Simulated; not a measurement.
# P on Pd(111): change of the work function

Aim: the work function of Pd(111) at several coverages of P (fcc site), and the dipole that each adsorbate carries.

Main program and level: unnamed code; plane-wave DFT, PBE, built-in PAW.

## (1) Set-up

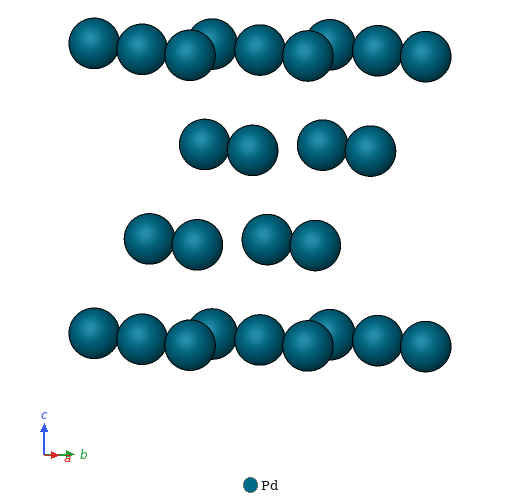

The starting structure, seen from the side, with the c axis up (palladium blue). 2×2×1 cells are drawn. Some periodic images of atoms are drawn too.

The cell holds 4 atoms: 4 Pd. Its edges and angles: a = 2.751 Å, b = 2.751 Å, c = 24.738 Å, α = 90.0°, β = 90.0°, γ = 60.0°. Vacuum lies along c.

As a file:

```cif
data_structure
_symmetry_space_group_name_H-M 'P 1'
_symmetry_Int_Tables_number 1
_cell_length_a 2.7506
_cell_length_b 2.7506
_cell_length_c 24.7377
_cell_angle_alpha 90.000
_cell_angle_beta 90.000
_cell_angle_gamma 60.000
_cell_volume 162.09
loop_
_atom_site_label
_atom_site_type_symbol
_atom_site_fract_x
_atom_site_fract_y
_atom_site_fract_z
_atom_site_occupancy
Pd1 Pd 0.00000 0.00000 0.36382 1
Pd2 Pd 0.33333 0.33333 0.45461 1
Pd3 Pd 0.66667 0.66667 0.54539 1
Pd4 Pd 0.00000 0.00000 0.63618 1
```

## (2) The clean slab

The bare slab comes first, as the zero from which every change is counted. The two lowest layers are held at bulk places and the upper ones relax. The dipole correction removes the false field that a one-sided slab makes across the periodic vacuum, so each face gets a flat vacuum level of its own.

The input, input.yaml:

```yaml
crystal:
  lattice:
    - [2.7506453788, 0.0, 0.0]
    - [1.3753226894, 2.3821287749, 0.0]
    - [0.0, 0.0, 24.7376776414]
  atoms:
    - { symbol: Pd, position: [0.0, 0.0, 0.3638174986] }
    - { symbol: Pd, position: [0.3333333333, 0.3333333333, 0.4546058329] }
    - { symbol: Pd, position: [0.6666666667, 0.6666666667, 0.5453941671] }
    - { symbol: Pd, position: [0.0, 0.0, 0.6361825014] }
kpoints:
  mp_grid: { grid: [12, 12, 1] }
hamiltonian:
  xc: pbe
scf:
  occupations: { method: fermi_dirac, width: 0.1 }
  convergence: { dr2_threshold: 1.0e-08 }
efield:
  axis: 3
  dipole_correction: true
  ramp_position: 0.97
  ramp_width: 0.06
relax:
  f_tol: 0.02
  max_steps: 60
  constraints: [{ sites: [0, 1] }]
output:
  write_potential: true
  write_density: true
  volumetric_format: npy
```

Launch:

```console
> dft run input.yaml --threads 4 --pin off --max-ram 16384MiB --backend cpu --events-out ev --progress --plain --runs-dir out
```

Numbers of over 12 decimals in the logs are rounded to 6 here.

The log of the run:

```text
Engine: dft, aarch64-unknown-linux-gnu
Pseudopotentials: kind: paw
Pseudopotential: Pd, paw, valence charge 18, recommended cutoff 420 eV (normal), Pd.paw
Functional definition: PBE
  parameter kappa = 0.804
  parameter beta = 0.066725
  exchange = pbe_x(kappa = kappa, mu = beta*pi^2/3)
  correlation = pbe_c(beta = beta)
Crystal: 4 atoms, lattice volume = 162.091 Å³
Basis set: ecut = 420 eV, 3173 PW (Γ), exchange–correlation on 40×40×360 points (8 copies of the dense FFT grid, shifted against one another)
Bands: 44, of which v1, the nominal top of the filled ones, is band 36 counted from 1 (35 counted from 0)
Symmetry: 6 space group operations
k-points: 19 of 144 (time reversal used)
Non-local potential: Pd, projectors of the file, l = 0: 2, l = 1: 2, l = 2: 2, l = 3: 1
PAW form: soft (Blöchl's): semilocal exchange-correlation on the pseudo side does not see the compensation charge
PAW one-centre angular grid: Pd, 590 points (default); XC on 64 Gauss nodes
Initial density: superposition of atomic densities (neutral atoms: chi_scale 0, normalization atom), corrected by the library's trained network
Initial wavefunctions: pseudopotential atomic-orbital guess
Functional: x = pbe(κ = 0.804, μ = 0.219515), c = pbe(β = 0.066725)
SCF iter   1: F=—  HF=-27890.455168 eV  |F-HF|=—  |Δ(HF+E_count)|=         —  Δρ=1.07e-2  dr2=1.28e0  ethr=1.77e-3  p=0.000 e·Å  D=6.33e-14 V/Å  ΔV_dip=-0.00 eV  dr2_dipole=3.98e-8  V_vac-E_F(+/−)=4.91/4.91 eV  ⟨swp⟩=8.8  Hψ=3801  notcnv=0  defer=5
efield: sawtooth ramp at fractional position 0.9700 (set: `efield.ramp_position`, or a place that a band, a saddle search or an elastic batch's reference lends), width 0.0600; the density the first Hamiltonian is built on has a dipole p = 0.000 e·Å; the dipole correction subtracts the counter field D = 6.33e-14 V/Å, which shifts the + side's vacuum level by -0.00 eV against the − side's; the planar-averaged density in the ramp window peaks in size at 1.0e-5 e/Å³
preconditioner: auto → LDOS  [metal: Δε(μ)=0.013 eV  Ē_g=7.392 eV  σ=0.100 eV  W_gap=0.03  n_scr=18 (ndim 8)  ℏωp=18.4 eV  f_vac=0.591  D(μ)=8.60/eV (n_scr^D=102)  β→1.0]
SCF iter   2: F=—  HF=-27890.433596 eV  |F-HF|=—  |Δ(HF+E_count)|=   2.16e-2  Δρ=7.31e-3  dr2=1.75e-1  ethr=1.77e-3  p=0.000 e·Å  D=1.46e-6 V/Å  ΔV_dip=-0.00 eV  dr2_dipole=8.34e-8  V_vac-E_F(+/−)=5.24/5.24 eV  ⟨swp⟩=2.3  Hψ=1056  notcnv=0  defer=19
SCF iter   3: F=—  HF=-27890.425873 eV  |F-HF|=—  |Δ(HF+E_count)|=   7.72e-3  Δρ=2.98e-3  dr2=1.13e-1  ethr=2.44e-4  p=-0.000 e·Å  D=-3.12e-6 V/Å  ΔV_dip=0.00 eV  dr2_dipole=6.87e-8  V_vac-E_F(+/−)=5.17/5.17 eV  ⟨swp⟩=2.2  Hψ=1106  notcnv=0  defer=23
SCF iter   4: F=—  HF=-27890.422750 eV  |F-HF|=—  |Δ(HF+E_count)|=   3.12e-3  Δρ=6.69e-4  dr2=1.33e-3  ethr=1.57e-4  p=-0.000 e·Å  D=-9.11e-6 V/Å  ΔV_dip=0.00 eV  dr2_dipole=1.17e-8  V_vac-E_F(+/−)=5.25/5.25 eV  ⟨swp⟩=1.6  Hψ=832  notcnv=0  defer=23
SCF iter   5: F=—  HF=-27890.423193 eV  |F-HF|=—  |Δ(HF+E_count)|=   4.43e-4  Δρ=1.74e-4  dr2=5.12e-5  ethr=1.85e-6  p=-0.000 e·Å  D=-1.21e-6 V/Å  ΔV_dip=0.00 eV  dr2_dipole=2.43e-10  V_vac-E_F(+/−)=5.25/5.25 eV  ⟨swp⟩=2.1  Hψ=1258  notcnv=0  defer=23
SCF iter   6: F=—  HF=-27890.423233 eV  |F-HF|=—  |Δ(HF+E_count)|=   3.95e-5  Δρ=4.92e-5  dr2=8.06e-6  ethr=7.11e-8  p=-0.000 e·Å  D=-9.74e-7 V/Å  ΔV_dip=0.00 eV  dr2_dipole=6.60e-11  V_vac-E_F(+/−)=5.24/5.24 eV  ⟨swp⟩=2.5  Hψ=1397  notcnv=0  defer=23
SCF iter   7: F=—  HF=-27890.423234 eV  |F-HF|=—  |Δ(HF+E_count)|=   1.15e-6  Δρ=1.81e-5  dr2=4.03e-7  ethr=1.12e-8  p=-0.000 e·Å  D=-6.48e-7 V/Å  ΔV_dip=0.00 eV  dr2_dipole=1.00e-11  V_vac-E_F(+/−)=5.24/5.24 eV  ⟨swp⟩=3.2  Hψ=1510  notcnv=0  defer=20
SCF iter   8: F=—  HF=-27890.423235 eV  |F-HF|=—  |Δ(HF+E_count)|=   1.67e-6  Δρ=6.07e-6  dr2=5.44e-8  ethr=5.59e-10  p=-0.000 e·Å  D=-2.98e-7 V/Å  ΔV_dip=0.00 eV  dr2_dipole=2.98e-13  V_vac-E_F(+/−)=5.24/5.24 eV  ⟨swp⟩=2.6  Hψ=1458  notcnv=0  defer=20
SCF iter   9: F=-27890.423236 eV  HF=-27890.423236 eV  |F-HF|=1.10e-8  |Δ(HF+E_count)|=   2.61e-7  Δρ=1.39e-6  dr2=5.24e-9  ethr=1.39e-11  p=-0.000 e·Å  D=-1.17e-7 V/Å  ΔV_dip=0.00 eV  dr2_dipole=1.01e-13  V_vac-E_F(+/−)=5.24/5.24 eV  ⟨swp⟩=9.9  Hψ=5869  notcnv=0
SCF 1 converged in 9 iterations: F = -27890.423236 eV  dr2 = 5.24e-9
  greatest PAW one-centre occupation: 0.999 electrons in one spin orbital (limit 2), on the Pd atom at site 3 (counted from 0), in its partial waves of l = 0
relax step   1: F+E_penalty+E_count = -27890.42323570 eV  Δ(F+E_penalty+E_count) = +0.000e0 eV  max|allowed force component| = 3.166e-1 eV/Å  Δτ_max = 0.0000 Å  (9 SCF iters, accepted)
Initial density: handed on by an earlier stage of this run
Initial wavefunctions: those handed on with the density
iter 1 solved again at ethr=2.12e-4 eV; its pass at ethr=3.10e-3 eV (dr2=1.53e-1 eV) is discarded
SCF iter   1: F=—  HF=-27890.473008 eV  |F-HF|=—  |Δ(HF+E_count)|=         —  Δρ=1.03e-2  dr2=1.69e-1  ethr=2.12e-4  p=-0.000 e·Å  D=-1.13e-6 V/Å  ΔV_dip=0.00 eV  dr2_dipole=2.24e-3  V_vac-E_F(+/−)=5.27/5.27 eV  ⟨swp⟩=1.9  Hψ=3276  notcnv=0  defer=23
efield: sawtooth ramp at fractional position 0.9700 (set: `efield.ramp_position`, or a place that a band, a saddle search or an elastic batch's reference lends), width 0.0600; the density the first Hamiltonian is built on has a dipole p = -0.000 e·Å; the dipole correction subtracts the counter field D = -1.13e-6 V/Å, which shifts the + side's vacuum level by +0.00 eV against the − side's; the planar-averaged density in the ramp window peaks in size at 5.9e-6 e/Å³
preconditioner: auto → LDOS  [metal: Δε(μ)=0.027 eV  Ē_g=7.480 eV  σ=0.100 eV  W_gap=0.07  n_scr=18 (ndim 8)  ℏωp=18.4 eV  f_vac=0.586  D(μ)=8.63/eV (n_scr^D=102)  β→1.0]
SCF iter   2: F=—  HF=-27890.485252 eV  |F-HF|=—  |Δ(HF+E_count)|=   1.22e-2  Δρ=8.04e-3  dr2=2.31e-1  ethr=2.12e-4  p=0.009 e·Å  D=1.02e-2 V/Å  ΔV_dip=-0.25 eV  dr2_dipole=2.06e-2  V_vac-E_F(+/−)=5.00/5.25 eV  ⟨swp⟩=3.1  Hψ=1628  notcnv=0  defer=23
SCF iter   3: F=—  HF=-27890.436922 eV  |F-HF|=—  |Δ(HF+E_count)|=   4.83e-2  Δρ=1.43e-3  dr2=7.38e-3  ethr=2.12e-4  p=-0.000 e·Å  D=-2.15e-5 V/Å  ΔV_dip=0.00 eV  dr2_dipole=1.42e-3  V_vac-E_F(+/−)=5.26/5.25 eV  ⟨swp⟩=2.2  Hψ=1432  notcnv=0  defer=23
SCF iter   4: F=—  HF=-27890.436362 eV  |F-HF|=—  |Δ(HF+E_count)|=   5.60e-4  Δρ=7.26e-4  dr2=1.35e-3  ethr=1.03e-5  p=-0.000 e·Å  D=-2.56e-4 V/Å  ΔV_dip=0.01 eV  dr2_dipole=1.69e-4  V_vac-E_F(+/−)=5.26/5.25 eV  ⟨swp⟩=2.6  Hψ=1517  notcnv=0  defer=23
[...]
SCF iter   9: F=—  HF=-27890.436094 eV  |F-HF|=—  |Δ(HF+E_count)|=   1.66e-6  Δρ=6.83e-6  dr2=2.04e-7  ethr=3.69e-9  p=-0.001 e·Å  D=-1.18e-3 V/Å  ΔV_dip=0.03 eV  dr2_dipole=1.91e-9  V_vac-E_F(+/−)=5.28/5.25 eV  ⟨swp⟩=1.6  Hψ=936  notcnv=0  defer=23
SCF iter  10: F=—  HF=-27890.436094 eV  |F-HF|=—  |Δ(HF+E_count)|=   1.41e-7  Δρ=2.36e-6  dr2=2.45e-8  ethr=2.83e-10  p=-0.001 e·Å  D=-1.18e-3 V/Å  ΔV_dip=0.03 eV  dr2_dipole=5.00e-10  V_vac-E_F(+/−)=5.28/5.25 eV  ⟨swp⟩=1.9  Hψ=1008  notcnv=0  defer=23
SCF iter  11: F=-27890.436094 eV  HF=-27890.436094 eV  |F-HF|=3.60e-9  |Δ(HF+E_count)|=   2.10e-8  Δρ=9.21e-7  dr2=4.42e-9  ethr=1.39e-11  p=-0.001 e·Å  D=-1.17e-3 V/Å  ΔV_dip=0.03 eV  dr2_dipole=6.45e-12  V_vac-E_F(+/−)=5.28/5.25 eV  ⟨swp⟩=9.1  Hψ=5455  notcnv=0
SCF 2 converged in 11 iterations: F = -27890.436094 eV  dr2 = 4.42e-9
  greatest PAW one-centre occupation: 0.999 electrons in one spin orbital (limit 2), on the Pd atom at site 0 (counted from 0), in its partial waves of l = 0
relax step   2: F+E_penalty+E_count = -27890.43609399 eV  Δ(F+E_penalty+E_count) = -1.286e-2 eV  max|allowed force component| = 1.195e-1 eV/Å  Δτ_max = 0.1491 Å  (11 SCF iters, accepted)
SCF iter   1: F=—  HF=-27890.441862 eV  |F-HF|=—  |Δ(HF+E_count)|=         —  Δρ=3.46e-3  dr2=5.32e-2  ethr=1.86e-4  p=-0.001 e·Å  D=-1.17e-3 V/Å  ΔV_dip=0.03 eV  dr2_dipole=1.25e-2  V_vac-E_F(+/−)=5.27/5.24 eV  ⟨swp⟩=3.7  Hψ=1882  notcnv=0  defer=23
efield: sawtooth ramp at fractional position 0.9700 (set: `efield.ramp_position`, or a place that a band, a saddle search or an elastic batch's reference lends), width 0.0600; the density the first Hamiltonian is built on has a dipole p = -0.001 e·Å; the dipole correction subtracts the counter field D = -1.17e-3 V/Å, which shifts the + side's vacuum level by +0.03 eV against the − side's; the planar-averaged density in the ramp window peaks in size at 4.1e-6 e/Å³
preconditioner: auto → LDOS  [metal: Δε(μ)=0.005 eV  Ē_g=7.445 eV  σ=0.100 eV  W_gap=0.01  n_scr=18 (ndim 8)  ℏωp=18.4 eV  f_vac=0.586  D(μ)=8.75/eV (n_scr^D=102)  β→1.0]
SCF iter   2: F=—  HF=-27890.442574 eV  |F-HF|=—  |Δ(HF+E_count)|=   7.12e-4  Δρ=2.46e-3  dr2=2.49e-2  ethr=7.39e-5  p=-0.004 e·Å  D=-4.16e-3 V/Å  ΔV_dip=0.10 eV  dr2_dipole=3.71e-3  V_vac-E_F(+/−)=5.35/5.25 eV  ⟨swp⟩=2.0  Hψ=1476  notcnv=0  defer=23
SCF iter   3: F=—  HF=-27890.438246 eV  |F-HF|=—  |Δ(HF+E_count)|=   4.33e-3  Δρ=5.40e-4  dr2=2.62e-3  ethr=3.45e-5  p=-0.001 e·Å  D=-7.90e-4 V/Å  ΔV_dip=0.02 eV  dr2_dipole=6.99e-4  V_vac-E_F(+/−)=5.27/5.25 eV  ⟨swp⟩=2.0  Hψ=1237  notcnv=0  defer=23
SCF iter   4: F=—  HF=-27890.438154 eV  |F-HF|=—  |Δ(HF+E_count)|=   9.19e-5  Δρ=2.67e-4  dr2=2.39e-4  ethr=3.64e-6  p=-0.001 e·Å  D=-8.37e-4 V/Å  ΔV_dip=0.02 eV  dr2_dipole=2.30e-5  V_vac-E_F(+/−)=5.27/5.25 eV  ⟨swp⟩=2.1  Hψ=1201  notcnv=0  defer=23
SCF iter   5: F=—  HF=-27890.438115 eV  |F-HF|=—  |Δ(HF+E_count)|=   3.93e-5  Δρ=6.91e-5  dr2=2.80e-5  ethr=3.32e-7  p=-0.001 e·Å  D=-7.61e-4 V/Å  ΔV_dip=0.02 eV  dr2_dipole=4.25e-6  V_vac-E_F(+/−)=5.27/5.25 eV  ⟨swp⟩=2.0  Hψ=1164  notcnv=0  defer=23
SCF iter   6: F=—  HF=-27890.438114 eV  |F-HF|=—  |Δ(HF+E_count)|=   9.50e-7  Δρ=3.89e-5  dr2=5.54e-6  ethr=3.89e-8  p=-0.001 e·Å  D=-7.43e-4 V/Å  ΔV_dip=0.02 eV  dr2_dipole=8.65e-8  V_vac-E_F(+/−)=5.27/5.25 eV  ⟨swp⟩=2.1  Hψ=1071  notcnv=0  defer=23
SCF iter   7: F=—  HF=-27890.438111 eV  |F-HF|=—  |Δ(HF+E_count)|=   3.36e-6  Δρ=2.05e-5  dr2=2.14e-6  ethr=7.70e-9  p=-0.001 e·Å  D=-7.64e-4 V/Å  ΔV_dip=0.02 eV  dr2_dipole=1.72e-12  V_vac-E_F(+/−)=5.27/5.25 eV  ⟨swp⟩=1.5  Hψ=905  notcnv=0  defer=23
SCF iter   8: F=—  HF=-27890.438111 eV  |F-HF|=—  |Δ(HF+E_count)|=   1.22e-7  Δρ=8.82e-6  dr2=3.83e-7  ethr=2.97e-9  p=-0.001 e·Å  D=-7.82e-4 V/Å  ΔV_dip=0.02 eV  dr2_dipole=8.94e-11  V_vac-E_F(+/−)=5.27/5.25 eV  ⟨swp⟩=1.6  Hψ=876  notcnv=0  defer=23
SCF iter   9: F=—  HF=-27890.438111 eV  |F-HF|=—  |Δ(HF+E_count)|=   1.20e-7  Δρ=2.88e-6  dr2=3.25e-8  ethr=5.32e-10  p=-0.001 e·Å  D=-7.82e-4 V/Å  ΔV_dip=0.02 eV  dr2_dipole=1.32e-10  V_vac-E_F(+/−)=5.27/5.25 eV  ⟨swp⟩=1.4  Hψ=891  notcnv=0  defer=23
SCF iter  10: F=-27890.438111 eV  HF=-27890.438111 eV  |F-HF|=9.09e-9  |Δ(HF+E_count)|=   6.31e-8  Δρ=1.12e-6  dr2=4.80e-9  ethr=1.39e-11  p=-0.001 e·Å  D=-7.77e-4 V/Å  ΔV_dip=0.02 eV  dr2_dipole=2.32e-11  V_vac-E_F(+/−)=5.27/5.25 eV  ⟨swp⟩=9.2  Hψ=5451  notcnv=0
SCF 3 converged in 10 iterations: F = -27890.438111 eV  dr2 = 4.80e-9
relax step   3: F+E_penalty+E_count = -27890.43811104 eV  Δ(F+E_penalty+E_count) = -2.017e-3 eV  max|allowed force component| = 1.002e-2 eV/Å  Δτ_max = 0.0431 Å  (10 SCF iters, accepted)
NSCF: frozen V_eff on 19 k-points
the band table was solved once a step of the walk had ended and its energy, with any forces and stress, was formed, with the checks that follow a solve (4651 applications of the Hamiltonian). They found nothing against the state; the energy, forces and stress were not computed again (output.eigenvalues in the input reference)
WARN: The input density's exchange-correlation potential varies sharply where the density is thin. Do not read a vacuum level from v_tot or v_xc, or from such a field of the output density. On a cell that repeats whose density bears no net charge and no dipole along the vacuum's axis use v_es (v_loc + v_h of the components); under efield.dipole_correction with no amplitude use v_es + v_field, which holds any external [...]
SCF converged after 10 iterations
Free energy (F): -27890.438111 eV
Harris-Foulkes:  -27890.438111 eV  (|F-HF|=9.09e-9)
Internal energy: -27890.160758 eV  (E = F + TS)
E sigma→0 (E₀):  -27890.299434 eV
Entropy (-TS):   -0.277353 eV (-69.338 meV/atom)
Fermi energy:    3.865219 eV
Dipole field:    D = -0.000784 V/Å  (p = -0.000703 e·Å, saw-weighted, corrected)
Work function:   Φ+ = 5.2682 eV   Φ− = 5.2488 eV
Levels:          The Fermi level and band energies are counted from a zero that moves with the ramp; work functions are not
--- Per-component energies (eV) ---
  E_band       = -1676.700701
  E_kinetic    = 2053.458324
  E_local      = -127765.328557  (includes V_loc(G=0)·N_el)
  E_nonlocal   = 869.748791
  E_hartree    = 62664.014762
  E_xc         = -672.789627
  E_vxc        = -843.766960  (∫ρ·V_xc dr)
  E_paw        = -15001.631602  (= ΣΔE_a)
  E_vpaw       = -1318.850886  (= ΣTr[D̂ρ^β])
  E_aug_tail   = 0.000881  (compensation charges beyond the density's cutoff)
  E_efield     = 0.000000  (sawtooth field / dipole correction)
  E_vefield    = 0.002175  (∫n·V_field dr)
  E_ewald      = 49962.366270
  E_smearing   = -0.277353  (= −TS)
  E_closure    = -0.000000  (closes the sum)
  Σ components = -27890.438111   (vs F -27890.438111, Δ=0.00e0)
--- Forces (eV/Å), atoms counted from 1 ---
  atom   1  Pd     0.00000000    -0.00000000    -0.31322260
  atom   2  Pd    -0.00000000    -0.00000000     0.30972277
  atom   3  Pd     0.00000000     0.00000000    -0.00649868
  atom   4  Pd     0.00000000     0.00000000     0.01001665
  max |Σ_I F_I| component: 1.81e-5 eV/Å
--- Band table (eV; the first three rows and the last of 19) ---
  k-point 0: bands = [... 32 lower, 2.6989, 2.9476, 2.9476, 3.4679, 3.4679, 3.7710, 3.7710, 4.2819, ... 4 higher]
  k-point 1: bands = [... 32 lower, 2.6192, 2.9508, 2.9602, 3.1225, 3.4642, 3.5262, 3.7785, 4.8762, ... 4 higher]
  k-point 2: bands = [... 32 lower, 2.5130, 2.5291, 2.9094, 2.9320, 3.4494, 3.7948, 4.0102, 5.8227, ... 4 higher]
  k-point 18: bands = [... 32 lower, 3.3435, 3.5770, 3.6104, 3.6222, 10.1875, 10.3728, 10.3815, 11.0947, ... 4 higher]
--- Relaxed structure (3 steps of the walk, 3 accepted, 0 SCFs on fresh bases) ---
  F+E_penalty+E_count = -27890.43811104 eV   max|allowed force component| = 1.002e-2 eV/Å
  atoms:
    - { symbol: Pd, position: [0.0, 0.0, 0.3638174986] }
    - { symbol: Pd, position: [0.333333, 0.333333, 0.454606] }
    - { symbol: Pd, position: [0.666667, 0.666667, 0.547339] }
    - { symbol: Pd, position: [0, 0, 0.640465] }
```

The job ended after 11 s (4 threads of Arm Neoverse V1, shared host; peak memory 0.48 GiB).

Step by step:

```tsv
step	energy less that of the first step (eV)	largest force component (eV/Å)
1	0.0000	0.3166
2	-0.0129	0.1195
3	-0.0149	0.0100
```

The run keeps the 6 symmetry operations that it works with, so distortions that break them were not tested.

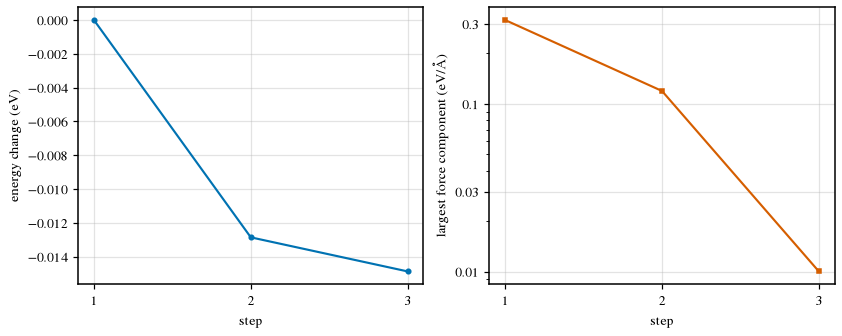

Energy and largest force along the relaxation.

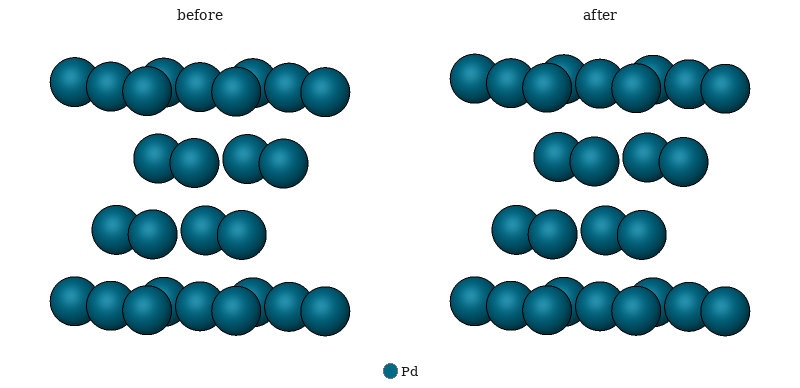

The structure before and after the relaxation, drawn at the same scale.

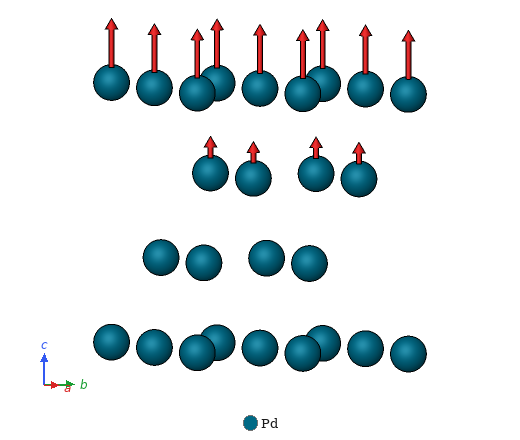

Displacements in the relaxation, exaggerated; the longest in the cell stands for 0.11 Å. 2×2×1 cells are drawn. Some periodic images of atoms are drawn too.

The atoms that moved most (Å):

```tsv
atom	dx	dy	dz	length
Pd4	0.000	0.000	0.106	0.106
Pd3	0.000	0.000	0.048	0.048
```

The relaxed structure:

```xyz
4
Lattice="2.7506 0.0000 0.0000 1.3753 2.3821 0.0000 0.0000 0.0000 24.7377" Properties=species:S:1:pos:R:3
Pd    0.0000    0.0000    9.0000
Pd    1.3753    0.7940   11.2459
Pd    2.7506    1.5881   13.5399
Pd    0.0000    0.0000   15.8436
```

This step gave:

```
energy at zero smearing   : -27890.2994 eV
work function, upper face : 5.268 eV
dipole along the normal   : -7.03e-4 e·Å
```

Running mean over 2.246 Å of the planar mean; the ramp of the sawtooth is left out. Table of electron's electrostatic potential energy less the Fermi level by z:

```tsv
z (Å)	electron's electrostatic potential energy less the Fermi level (eV)
4	5.25
5	5.25
6	5.19
7	4.40
8	-3.11
9	-8.25
10	-8.48
11	-8.56
12	-8.24
13	-8.35
14	-8.28
15	-7.94
16	-8.01
17	-1.45
18	4.73
19	5.23
20	5.27
21	5.27
```

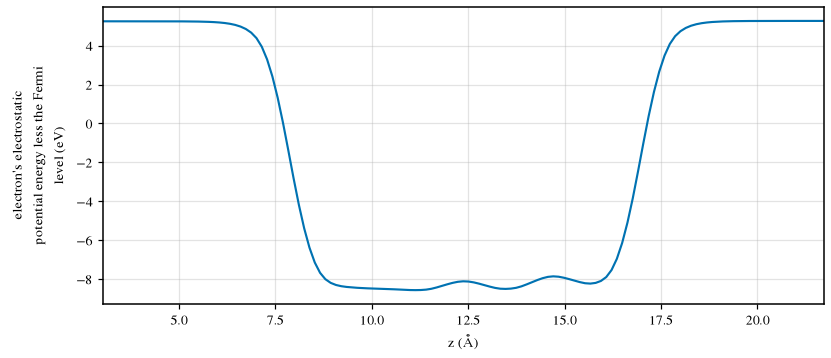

Electron's electrostatic potential energy less the Fermi level, plotted against z.

The relaxation took 3 steps and lowered the energy by 0.015 eV; the largest force on the free atoms ends at 0.010 eV/Å.

The work function of the upper face is 5.27 eV.

[end of part 1 of 4]

[Logs are printed without paths, hosts, clocks, repeated set-up lines and the standing remarks that a program may print on its own settings, such as how far it seeks lower states.]

[Hosts, paths, dates, database ids (printed as entryN), source tags and the programs' standing remarks are cut or masked in the printed files.]

[Maps of the electrostatic potential energy from the program leave out the sawtooth potential of an applied field or a dipole correction, so their vacuum need not be flat; planar profiles and work functions include it.]
